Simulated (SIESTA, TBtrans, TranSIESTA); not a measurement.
# Green-function transport: K chain with one Li atom in line

How does K chain with one Li atom in line carry current as the voltage rises? The current runs along the third cell vector; the first and last atoms are layers of the leads.

Calculated with SIESTA 5.4.2, TranSIESTA 5.4.2 and TBtrans 5.4.2; PBE, numerical atomic orbitals (SZP), PseudoDojo norm-conserving files converted to PSML; Green functions with half-infinite leads, in the first sound run; inputs show where later runs differ.

### Step 1. Starting point

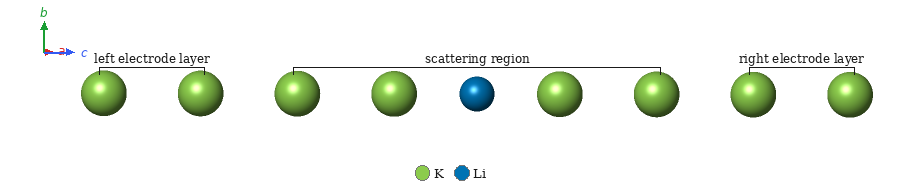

Start, viewed from the side, with the c axis across the page; potassium green, lithium blue.

The cell holds 9 atoms: 8 K and 1 Li. Cell: a = 9.000 Å, b = 9.000 Å, c = 35.721 Å, α = 90.0°, β = 90.0°, γ = 90.0°. Regions: left electrode layer, 2 atoms (2 K); scattering region, 5 atoms (4 K and 1 Li); right electrode layer, 2 atoms (2 K). Vacuum lies along a and b. The structure's axis is c.

Structure file:

```xyz
9
Lattice="9.0000 0.0000 0.0000 0.0000 9.0000 0.0000 0.0000 0.0000 35.7212" Properties=species:S:1:pos:R:3
K     4.5000    4.5000    2.0500
K     4.5000    4.5000    6.1500
K     4.5000    4.5000   10.2500
K     4.5000    4.5000   14.3500
Li    4.5000    4.5000   17.8606
K     4.5000    4.5000   21.3712
K     4.5000    4.5000   25.4712
K     4.5000    4.5000   29.5712
K     4.5000    4.5000   33.6712
```

### Step 2. One principal layer of the lead

The half-infinite leads enter through self-energies, which come from the Hamiltonian of one bulk principal layer. This run also gives the lead's Fermi level, to which the junction is matched.

ELEC.fdf

```
SystemLabel ELEC
NumberOfAtoms 2
NumberOfSpecies 2
%block ChemicalSpeciesLabel
  1 19 K
  2 3 Li
%endblock ChemicalSpeciesLabel
LatticeConstant 1.0 Ang
%block LatticeVectors
  9.000000 0.000000 0.000000
  0.000000 9.000000 0.000000
  0.000000 0.000000 8.200000
%endblock LatticeVectors
AtomicCoordinatesFormat Ang
%block AtomicCoordinatesAndAtomicSpecies
  4.500000 4.500000 2.050000 1
  4.500000 4.500000 6.150000 1
%endblock AtomicCoordinatesAndAtomicSpecies
XC.Functional GGA
XC.Authors PBE
PAO.BasisSize SZP
PAO.EnergyShift 0.01 Ry
PAO.SplitNorm 0.15
Mesh.Cutoff 300 Ry
ElectronicTemperature 300 K
Spin non-polarized
MaxSCFIterations 200
SCF.MustConverge true
SCF.DM.Tolerance 0.0001
SCF.H.Tolerance 0.001 eV
SCF.Mixer.Method Pulay
SCF.Mixer.Weight 0.1
SCF.Mixer.History 10
WriteMullikenPop 1
PAO.Polarization.NonPerturbative true
%block kgrid.MonkhorstPack
  1 0 0 0.0
  0 1 0 0.0
  0 0 38 0.0
%endblock kgrid.MonkhorstPack
Diag.ParallelOverK true
TS.HS.Save true
TS.DE.Save true
```

Command:

```
OMP_NUM_THREADS=1 mpirun -n 4 siesta ELEC.fdf > main.lead.out
```

Log:

```text
[set-up: chosen lines alone; mixer, timer, moment and ruler lines and repeats of a warning are left out throughout]
                           *  WELCOME TO SIESTA  *
reinit: Reading from file ELEC.fdf
reinit: System Label: ELEC
Semicore shell(s) with  8 electrons included in the valence for K
Semicore shell(s) with  2 electrons included in the valence for Li
%block PAO.Basis                 # Define Basis set
# WARNING: This information might be incomplete!
K                     4                    # Species label, number of l-shells
 n=3   0   1                         # n, l, Nzeta
   3.476
   1.000
 n=4   0   1                         # n, l, Nzeta
  10.012
   1.000
 n=3   1   1                         # n, l, Nzeta
   4.065
   1.000
 n=4   1   1                         # n, l, Nzeta
  10.012
   1.000
Li                    3                    # Species label, number of l-shells
 n=1   0   1                         # n, l, Nzeta
   2.447
   1.000
 n=2   0   1                         # n, l, Nzeta
   8.986
   1.000
 n=2   1   1                         # n, l, Nzeta
   8.986
   1.000
%endblock PAO.Basis
siesta: System type = bulk
initatomlists: Number of atoms, orbitals, and projectors:      2    16    36
redata: Spin configuration                          = none
redata: Mesh Cutoff                                 =   300.0000 Ry
redata: Max. number of SCF Iter                     =      200
Total number of electrons:    18.000000
siesta: k-grid: Number of k-points = 20
Attempting to read DM from file... Failed...
InitMesh: MESH = 96 x 96 x 90 = 829440
InitMesh: Mesh cutoff (required, used) =   300.000   314.456 Ry
[...]
iscf     Eharris(eV)        E_KS(eV)     FreeEng(eV)     dDmax    Ef(eV) dHmax(eV)
   scf:    1    -1634.048804    -1632.948232    -1632.951698  0.676532 -2.141539  1.389203
   scf:    2    -1632.962066    -1632.955185    -1632.958654  0.006419 -2.155697  1.220035
   scf:    3    -1632.997914    -1632.978139    -1632.981635  0.044140 -2.255531  0.018345
   scf:    4    -1632.978088    -1632.978124    -1632.981622  0.004018 -2.257580  0.078145
   scf:    5    -1632.978250    -1632.978192    -1632.981689  0.002275 -2.245802  0.000600
   scf:    6    -1632.978192    -1632.978192    -1632.981689  0.000009 -2.245827  0.000647
SCF Convergence by DM+H criterion
max |DM_out - DM_in|         :     0.0000093495
max |H_out - H_in|      (eV) :     0.0006471918
SCF cycle converged after 6 iterations
[...]
siesta: E_KS(eV) =            -1632.9782
[...]
Max    0.000000    constrained
[...]
siesta: Final energy (eV):
siesta:  Band Struct. =    -359.267294
siesta:       Kinetic =     560.583942
siesta:       Hartree =     900.386861
siesta:         Edftu =       0.000000
siesta:       Eso     =       0.000000
siesta:    Ext. field =       0.000000
siesta:         Exch. =    -322.522187
siesta:         Corr. =     -23.271347
siesta:     Bulk bias =       0.000000
siesta:   Exch.-corr. =    -345.793534
siesta:  Ion-electron =   -2402.150161
siesta:       Ion-ion =    -346.005300
siesta:       Ekinion =       0.000000
siesta: D3 dispersion =       0.000000
siesta:         Total =   -1632.978192
siesta:         Fermi =      -2.245827
[...]
WARNING: BASIS_ENTHALPY and BASIS_HARRIS_ENTHALPY files are deprecated. They will be removed in future releases.
[...]
Mulliken Atomic Populations:
Atom #   charge [q] valence [e]  Species
     1     0.000000    9.000000  K
     2    -0.000000    9.000000  K
--------------------
 Total     0.000000
[...]
Job completed
Job completed
```

Run time: 2.9 s. Hardware: 4 MPI ranks of Arm Neoverse V2, shared host; peak memory 0.8 GiB.

This step gave:

```yaml
free_energy: -1632.9817 eV
fermi_energy: -2.246 eV
orbitals: 16
largest_coupling_past_the_next_principal_layer: 0 eV
```

SIESTA lists orbital radii in bohr. The longest on the lead's atoms, 10.01 bohr, is 5.30 Å, so two such orbitals overlap up to 10.60 Å; the nearest atoms of layers two apart are 12.30 Å apart. The projectors of the pseudopotentials let the Hamiltonian reach a little farther than the overlap.

The open system couples each principal layer to its neighbours alone. The stored Hamiltonian has no element past the next layer.

### Step 3. Self-consistent junction, 0 V

This step: PBE, numerical atomic orbitals (SZP), PseudoDojo norm-conserving files converted to PSML; open system by non-equilibrium Green functions (TranSIESTA 5.4.2).

The scattering region is made self-consistent with the leads attached; the density comes from a contour in the complex plane, and the charge is free to flow in or out.

DEV.fdf

```
SystemLabel DEV
NumberOfAtoms 9
NumberOfSpecies 2
%block ChemicalSpeciesLabel
  1 19 K
  2 3 Li
%endblock ChemicalSpeciesLabel
LatticeConstant 1.0 Ang
%block LatticeVectors
  9.000000 0.000000 0.000000
  0.000000 9.000000 0.000000
  0.000000 0.000000 35.721200
%endblock LatticeVectors
AtomicCoordinatesFormat Ang
%block AtomicCoordinatesAndAtomicSpecies
  4.500000 4.500000 2.050000 1
  4.500000 4.500000 6.150000 1
  4.500000 4.500000 10.250000 1
  4.500000 4.500000 14.350000 1
  4.500000 4.500000 17.860600 2
  4.500000 4.500000 21.371200 1
  4.500000 4.500000 25.471200 1
  4.500000 4.500000 29.571200 1
  4.500000 4.500000 33.671200 1
%endblock AtomicCoordinatesAndAtomicSpecies
XC.Functional GGA
XC.Authors PBE
PAO.BasisSize SZP
PAO.EnergyShift 0.01 Ry
PAO.SplitNorm 0.15
Mesh.Cutoff 300 Ry
ElectronicTemperature 300 K
Spin non-polarized
MaxSCFIterations 200
SCF.MustConverge true
SCF.DM.Tolerance 0.002
SCF.H.Tolerance 0.03 eV
TS.SCF.DM.Tolerance 0.0001
TS.SCF.H.Tolerance 2.205e-04 Ry
SCF.Mixer.Method Pulay
SCF.Mixer.Weight 0.1
SCF.Mixer.History 10
WriteMullikenPop 1
PAO.Polarization.NonPerturbative true
%block kgrid.MonkhorstPack
  1 0 0 0.0
  0 1 0 0.0
  0 0 5 0.0
%endblock kgrid.MonkhorstPack
%block TS.Elecs
  Left
  Right
%endblock TS.Elecs
%block TS.Elec.Left
  HS ELEC.TSHS
  DM-init bulk
  chemical-potential Left
  semi-inf-direction -A3
  electrode-position 1
  bulk true
  Eta 0.0001 eV
  Out-of-core true
  tbt.Out-of-core false
%endblock TS.Elec.Left
%block TS.Elec.Right
  HS ELEC.TSHS
  DM-init bulk
  chemical-potential Right
  semi-inf-direction +A3
  electrode-position end -1
  bulk true
  Eta 0.0001 eV
  Out-of-core true
  tbt.Out-of-core false
%endblock TS.Elec.Right
%block TS.ChemPots
  Left
  Right
%endblock TS.ChemPots
%block TS.ChemPot.Left
  mu V/2
  contour.eq
    begin
      C-Left
      T-Left
    end
%endblock TS.ChemPot.Left
%block TS.Contour.C-Left
  part circle
  from -70.0 eV + V/2 to -10 kT + V/2
  points 40
  method g-legendre
%endblock TS.Contour.C-Left
%block TS.Contour.T-Left
  part tail
  from prev to inf
  points 10
  method g-fermi
%endblock TS.Contour.T-Left
%block TS.ChemPot.Right
  mu -V/2
  contour.eq
    begin
      C-Right
      T-Right
    end
%endblock TS.ChemPot.Right
%block TS.Contour.C-Right
  part circle
  from -70.0 eV - V/2 to -10 kT - V/2
  points 40
  method g-legendre
%endblock TS.Contour.C-Right
%block TS.Contour.T-Right
  part tail
  from prev to inf
  points 10
  method g-fermi
%endblock TS.Contour.T-Right
TS.Elecs.Neglect.Principal true
TS.Contours.Eq.Pole 2.5 eV
%block TS.Contours.nEq
  neq
%endblock TS.Contours.nEq
%block TS.Contour.nEq.neq
  part line
  from -|V|/2 - 5 kT to |V|/2 + 5 kT
  delta 0.02 eV
  method mid-rule
%endblock TS.Contour.nEq.neq
SaveElectrostaticPotential true
DM.UseSaveDM true
SolutionMethod transiesta
TS.Voltage 0 eV
TS.SCF.dQ.Converge false
TS.Contours.nEq.Eta 0.005 eV
```

Command:

```
OMP_NUM_THREADS=1 mpirun -n 4 siesta DEV.fdf > main.scf0.out
```

Log:

```text
[set-up: chosen lines alone; mixer, timer, moment and ruler lines and repeats of a warning are left out throughout]
                           *  WELCOME TO SIESTA  *
reinit: Reading from file DEV.fdf
reinit: System Label: DEV
Semicore shell(s) with  8 electrons included in the valence for K
Semicore shell(s) with  2 electrons included in the valence for Li
# WARNING: This information might be incomplete!
siesta: System type = bulk
initatomlists: Number of atoms, orbitals, and projectors:      9    69   152
redata: Spin configuration                          = none
redata: Mesh Cutoff                                 =   300.0000 Ry
redata: Max. number of SCF Iter                     =      200
Total number of electrons:    75.000000
siesta: k-grid: Number of k-points = 3
ts: Voltage                                         =    0.0000 Volts
ts: Electronic temperature                          =  300.000000 K
ts: Solution method                                 =    BTD
ts:           >> Electrodes <<
ts: >> Left
ts:   Semi-infinite direction for electrode         = negative wrt. E3
ts:   Chemical shift                                =    0.000000 eV
ts:   Electronic temperature                        =  300.000000 K
ts:   Bulk H, S in electrode region                 =    T
ts: >> Right
ts:   Semi-infinite direction for electrode         = positive wrt. E3
ts:   Chemical shift                                =    0.000000 eV
ts:   Electronic temperature                        =  300.000000 K
ts:   Bulk H, S in electrode region                 =    T
ts:            >> Residual contour <<
ts:    Number of poles                              =   16
ts:          >> Equilibrium contour <<
 Left principal cell is perfect!
 Right principal cell is perfect!
Attempting to read DM, EDM from TSDE file... Failed...
Attempting to read DM from file... Failed...
transiesta: Initialization run using siesta
InitMesh: MESH = 96 x 96 x 384 = 3538944
InitMesh: Mesh cutoff (required, used) =   300.000   314.456 Ry
[...]
iscf     Eharris(eV)        E_KS(eV)     FreeEng(eV)     dDmax    Ef(eV) dHmax(eV)
   scf:    1    -6726.325617    -6724.965256    -6724.981369  1.021599 -2.242204  8.534258
   scf:    2    -6724.285369    -6725.903360    -6725.921311  0.162161 -2.018596  5.379291
   scf:    3    -6726.557128    -6726.354000    -6726.371045  0.055902 -2.136670  2.372516
   scf:    4    -6726.568142    -6726.509466    -6726.526210  0.124577 -2.256265  0.796440
   scf:    5    -6726.458795    -6726.509587    -6726.525682  0.116602 -2.288441  1.507413
   scf:    6    -6726.535420    -6726.523142    -6726.539238  0.007666 -2.292419  1.241895
   scf:    7    -6726.566291    -6726.553339    -6726.569412  0.033922 -2.326642  0.215535
   scf:    8    -6726.552824    -6726.553782    -6726.569862  0.010281 -2.330073  0.117819
   scf:    9    -6726.548517    -6726.552568    -6726.568718  0.009812 -2.319839  0.302440
   scf:   10    -6726.549237    -6726.551038    -6726.567183  0.003352 -2.321460  0.411443
   scf:   11    -6726.553862    -6726.554129    -6726.570296  0.015305 -2.325763  0.045052
   scf:   12    -6726.554167    -6726.554149    -6726.570311  0.000723 -2.325880  0.035127
   scf:   13    -6726.554174    -6726.554172    -6726.570334  0.001145 -2.325368  0.000630
SCF Convergence by DM+H criterion
max |DM_out - DM_in|         :     0.0011454166
max |H_out - H_in|      (eV) :     0.0006300075
SCF cycle converged after 13 iterations
[...]
*  WELCOME TO TRANSIESTA  *
[...]
transiesta: Initializing bulk DM in electrodes.
[...]
transiesta: Charge distribution, target =     75.00000
Total charge                  [Q]  :     75.01953
Device                        [D]  :     38.76820
Left                          [E1] :    17.73818
Left                 / device [C1] :     0.25657
Right                         [E2] :    17.73818
Right                / device [C2] :     0.25657
Other                         [O]  :      0.26182
Excess charge                [dQ]  :  1.95271E-02
ts-q:         D        E1        C1        E2        C2         dQ
ts-q:    38.753    17.738     0.257    17.738     0.257  0.470E-02
[...]
iscf     Eharris(eV)        E_KS(eV)     FreeEng(eV)     dDmax    Ef(eV) dHmax(eV)
ts-scf:    1    -8309.516690    -8309.535880    -8309.535880  0.008081 -2.325368  0.103300
ts-q:    38.776    17.738     0.255    17.738     0.255  0.245E-01
ts-scf:    2    -8309.607931    -8309.572727    -8309.572727  0.004571 -2.325368  0.091049
ts-q:    38.762    17.738     0.255    17.738     0.255  0.912E-02
ts-scf:    3    -8309.480248    -8309.526473    -8309.526473  0.002488 -2.325368  0.023444
ts-q:    38.756    17.738     0.254    17.738     0.254  0.164E-02
ts-scf:    4    -8309.468867    -8309.497674    -8309.497674  0.001847 -2.325368  0.011157
ts-q:    38.756    17.738     0.254    17.738     0.254  0.127E-02
ts-scf:    5    -8309.490326    -8309.494002    -8309.494002  0.001087 -2.325368  0.001822
ts-q:    38.756    17.738     0.254    17.738     0.254  0.989E-03
ts-scf:    6    -8309.494295    -8309.494148    -8309.494148  0.000268 -2.325368  0.002557
ts-q:    38.759    17.738     0.254    17.738     0.254  0.566E-02
ts-scf:    7    -8309.524588    -8309.509391    -8309.509391  0.001175 -2.325368  0.013328
ts-q:    38.756    17.738     0.254    17.738     0.254  0.156E-02
ts-scf:    8    -8309.481306    -8309.495347    -8309.495347  0.000967 -2.325368  0.000205
ts-q:    38.756    17.738     0.254    17.738     0.254  0.155E-02
ts-scf:    9    -8309.495293    -8309.495320    -8309.495320  0.000003 -2.325368  0.000250
SCF Convergence by DM+H criterion
max |DM_out - DM_in|         :     0.0000029748
max |H_out - H_in|      (eV) :     0.0002497605
     Q(TS) - Q(dev)          :     0.0015523574
SCF cycle converged after 9 iterations
[...]
siesta: E_KS(eV) =            -6726.5267
[...]
Max    0.030699    constrained
[...]
Max    0.030699    constrained
[...]
transiesta: Charge distribution, target =     75.00000
Total charge                  [Q]  :     75.00155
Device                        [D]  :     38.75601
Left                          [E1] :    17.73818
Left                 / device [C1] :     0.25368
Right                         [E2] :    17.73818
Right                / device [C2] :     0.25368
Other                         [O]  :      0.26182
Excess charge                [dQ]  :  1.55236E-03
[...]
siesta: Final energy (eV):
siesta:  Band Struct. =   -1545.964009
siesta:       Kinetic =    2383.834158
siesta:       Hartree =    3720.934386
siesta:         Edftu =       0.000000
siesta:       Eso     =       0.000000
siesta:    Ext. field =       0.000000
siesta:         Exch. =   -1332.114993
siesta:         Corr. =     -95.216083
siesta:     Bulk bias =       0.000000
siesta:   Exch.-corr. =   -1427.331077
siesta:  Ion-electron =  -10041.023574
siesta:       Ion-ion =   -1362.940554
siesta:       Ekinion =       0.000000
siesta: D3 dispersion =       0.000000
siesta:         Total =   -6726.526661
ts:         E-dN  =       0.000000
ts:     Band Stru =    -824.116213
ts:       Kinetic =    1262.760613
ts:      Ion-elec =  -10502.918688
ts:         Total =   -8309.495320
siesta:         Fermi =      -2.325368
[...]
WARNING: BASIS_ENTHALPY and BASIS_HARRIS_ENTHALPY files are deprecated. They will be removed in future releases.
[...]
Mulliken Atomic Populations:
Atom #   charge [q] valence [e]  Species
     1     0.000165    8.999835  K
     2     0.003904    8.996096  K
     3    -0.007541    9.007541  K
     4     0.077026    8.922974  K
     5    -0.148661    3.148661  Li
     6     0.077026    8.922974  K
     7    -0.007541    9.007541  K
     8     0.003904    8.996096  K
     9     0.000165    8.999835  K
--------------------
 Total    -0.001552
dhscf: Vacuum level (max, mean) =    0.320072    0.017151 eV
[...]
Job completed
Job completed
```

The job ended after 24 s (4 MPI ranks; peak memory 1.2 GiB).

Numbers from this step:

```yaml
orbitals: 69
excess_charge_of_the_open_region: 0.00155 e
```

The open region is not held to a fixed charge; it ends 0.0015 electron over neutrality, which is small.

(Part 1 of 4 ends here.)

[Logs are printed without paths, hosts, clocks, repeated set-up lines and the standing remarks that a program may print on its own settings, such as how far it seeks lower states.]

[Hosts, paths, dates, database ids (printed as entryN), source tags and the programs' standing remarks are cut or masked in the printed files.]

[The hand estimate by Mott's formula is printed only where it lies within 25 % of the full integral.]
